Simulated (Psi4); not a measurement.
**B2F2H2 (SMILES BB(F)F): B2PLYP/def2-TZVPD (density fitting, density fitting for correlation, sweep point 3)**

Aim: the vertical singlet–triplet gap of B2F2H2 at B2PLYP/def2-TZVPD (density fitting, density fitting for correlation, sweep point 3), from 2 runs. The job is set up through a Python script.

The results are computed with Psi4 1.11.

**1. The molecule**

The species is B2F2H2 (6 atoms), typed as a singlet with charge 0. SMILES: `BB(F)F`. Geometry: a GFN2-xTB relaxation, a rough one for these elements and not checked as a minimum.

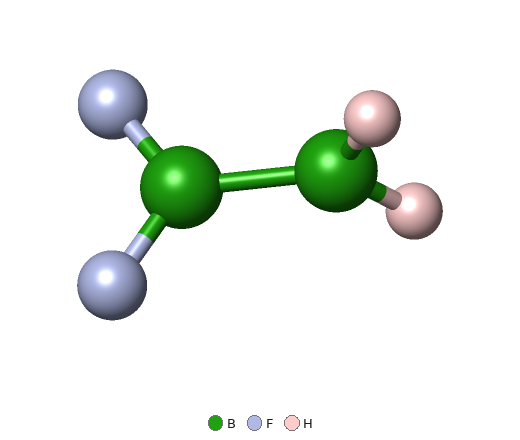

The structure, seen from a chosen angle (boron green, fluorine light blue, hydrogen pink).

**2. The energy at B2PLYP/def2-TZVPD (density fitting, density fitting for correlation, sweep point 3)**

File calc.py:

```python
import psi4

psi4.set_memory('1600 MB')
psi4.set_num_threads(1)
psi4.core.set_output_file('run.log', False)

m = psi4.geometry("""
B     -0.384060     0.723310    -0.312960
B      0.345050    -0.650110     0.286370
F      0.646000    -1.713150    -0.448520
F      0.700630    -0.821130     1.551970
H     -1.545580     0.840870    -0.348270
H      0.237960     1.620200    -0.728600
symmetry c1
""")

psi4.set_options({
    'reference': 'rks',
    'puream': True,
    'scf_type': 'df',
    'num_frozen_docc': 4,
    'dft_radial_points': 35,
    'dft_spherical_points': 110,
})

e, wfn = psi4.energy('b2plyp/def2-TZVPD', molecule=m, return_wfn=True)
print('E =', round(e, 9))
for k, v in sorted(psi4.core.scalar_variables().items()):
    print(f'{k:45s} {v:18.10f}')
```

Started as:

```
$ python calc.py
```

run.log:

```text
=> Loading Basis Set <=

    Name: DEF2-TZVPD
    Role: ORBITAL
    Keyword: BASIS

         ---------------------------------------------------------
                                   SCF
                              RKS Reference
                        1 Threads,   1525 MiB Core
         ---------------------------------------------------------

  ==> Geometry <==

    Molecular point group: c1
    Full point group: C1

    Geometry (in Angstrom), charge = 0, multiplicity = 1:

[... 152 lines left out ...]
   @DF-RKS iter SAD:  -249.40328911873803   -2.49403e+02   0.00000e+00
[... 4 lines left out ...]
   @DF-RKS iter   5:  -250.39773795179232   -2.18264e-05   3.88406e-06 DIIS
[... 35 lines left out ...]
  @DF-RKS Final Energy:  -250.39773842438669
[... 7 lines left out ...]
    Empirical Dispersion Energy =           0.0000000000000000
[... 18 lines left out ...]
 Dipole Z            :          1.1932763           -1.4191869           -0.2259106
[... 43 lines left out ...]
	 Correlation Energy        =      -0.8130859038080196 [Eh]
[... 9 lines left out ...]
	 SCS Total Energy          =    -251.1986013765645680 [Eh]
[... 2 lines left out ...]
    B2PLYP Energy Summary
    ---------------------
    DFT Reference Energy                  =  -250.3977384243866879
    Scaled MP2 Correlation                =    -0.2195331940281653
    @Final double-hybrid DFT total energy =  -250.6172716184148612

	total time  =          1 seconds =       0.02 minutes
```

The script printed:

```text
E = -250.617271618
B2PLYP DOUBLE-HYBRID CORRECTION ENERGY             -0.2195331940
B2PLYP TOTAL ENERGY                              -250.6172716184
CURRENT ENERGY                                   -250.6172716184
CURRENT REFERENCE ENERGY                         -250.3977384244
DD SOLVATION ENERGY                                 0.0000000000
DFT FUNCTIONAL TOTAL ENERGY                      -250.3977384244
DFT TOTAL ENERGY                                 -250.6172716184
DFT VV10 ENERGY                                     0.0000000000
DFT XC ENERGY                                     -14.3064449060
DOUBLE-HYBRID CORRECTION ENERGY                    -0.2195331940
GRID ELECTRONS ALPHA                               15.0002217530
GRID ELECTRONS BETA                                15.0002217530
GRID ELECTRONS TOTAL                               30.0004435061
NUCLEAR REPULSION ENERGY                           93.9485277830
ONE-ELECTRON ENERGY                              -532.7168057036
PCM POLARIZATION ENERGY                             0.0000000000
PE ENERGY                                           0.0000000000
SCF ITERATION ENERGY                             -250.3977384244
SCF ITERATIONS                                      7.0000000000
SCF TOTAL ENERGY                                 -250.3977384244
TWO-ELECTRON ENERGY                               202.6769844022
XC GRID RADIAL POINTS                              35.0000000000
XC GRID SPHERICAL POINTS                          110.0000000000
XC GRID TOTAL POINTS                            22715.0000000000
```

Run time: 7.8 s. Hardware: 1 thread of Intel Xeon at 2.70GHz, shared host; peak memory 0.4 GiB.

**3. The triplet at the same level**

File calc.py:

```python
import psi4

psi4.set_memory(1600000000)
psi4.set_num_threads(1)
psi4.set_output_file('psi4.out', False)

mol = psi4.geometry("""
0 3
B     -0.384060     0.723310    -0.312960
B      0.345050    -0.650110     0.286370
F      0.646000    -1.713150    -0.448520
F      0.700630    -0.821130     1.551970
H     -1.545580     0.840870    -0.348270
H      0.237960     1.620200    -0.728600
units angstrom
symmetry c1
""")

psi4.set_options({
    'basis': 'def2-TZVPD',
    'reference': 'uks',
    'puream': True,
    'scf_type': 'df',
    'num_frozen_docc': 4,
    'dft_radial_points': 35,
    'dft_spherical_points': 110,
    'maxiter': 150,
})

e, wfn = psi4.energy("b2plyp", return_wfn=True)
print(f'total energy {e:.8f} hartree = {e * 27.211386:.5f} eV')
```

Started as:

```
$ python calc.py
```

psi4.out:

```text
Psi4 1.11 release

   => Loading Basis Set <=

    Name: DEF2-TZVPD
    Role: ORBITAL
    Keyword: BASIS

         ---------------------------------------------------------
                                   SCF
                              UKS Reference
                        1 Threads,   1525 MiB Core
         ---------------------------------------------------------

  ==> Geometry <==

    Molecular point group: c1
    Full point group: C1

    Geometry (in Angstrom), charge = 0, multiplicity = 3:

[... 153 lines left out ...]
   @DF-UKS iter   1:  -250.14805430439861   -7.44765e-01   2.55299e-03 ADIIS/DIIS
[... 5 lines left out ...]
   @DF-UKS iter   7:  -250.22855999386817   -1.69985e-06   2.44158e-06 DIIS
[... 13 lines left out ...]
   @S^2 Observed:                2.006191432E+00
[... 51 lines left out ...]
    One-Electron Energy =                -531.5605775477023371
[... 28 lines left out ...]
 Dipole X            :          1.7408378           -1.7215616            0.0192762
[... 35 lines left out ...]
	 Opposite-Spin Energy      =      -0.6062492680187537 [Eh]
[... 10 lines left out ...]
	 SCS Total Energy          =    -251.0270998252592562 [Eh]
[... 2 lines left out ...]
    B2PLYP Energy Summary
    ---------------------
    DFT Reference Energy                  =  -250.2285602267611750
    Scaled MP2 Correlation                =    -0.2212300886342831
    @Final double-hybrid DFT total energy =  -250.4497903153954610

	total time  =          1 seconds =       0.02 minutes
```

Standard output:

```text
total energy -250.44979032 hartree = -6815.08592 eV
```

It took 13 s on 1 thread of Intel Xeon at 2.70GHz, shared host; peak memory 0.4 GiB.

**4. What came out**

At B2PLYP/def2-TZVPD (density fitting, density fitting for correlation, sweep point 3), 4 core orbitals frozen:

| quantity | value |
| --- | --- |
| singlet: total energy | -250.61727 Eh |
| singlet: HOMO energy (SCF part's orbitals) | -11.05 eV |
| singlet: LUMO energy (SCF part's orbitals) | -1.16 eV |
| singlet: HOMO–LUMO gap (SCF part's orbitals) | 9.89 eV |
| triplet: total energy | -250.44979 Eh |
| triplet: HOMO energy (SCF part's orbitals) (highest over α and β) | -6.50 eV |
| triplet: LUMO energy (SCF part's orbitals) (lowest over α and β) | -5.59 eV |
| triplet: ⟨S²⟩ | 2.006 |
| vertical energy of the triplet above the singlet | 4.557 eV |

What this shows: At this shape the triplet lies 4.56 eV (105 kcal/mol) above the singlet.
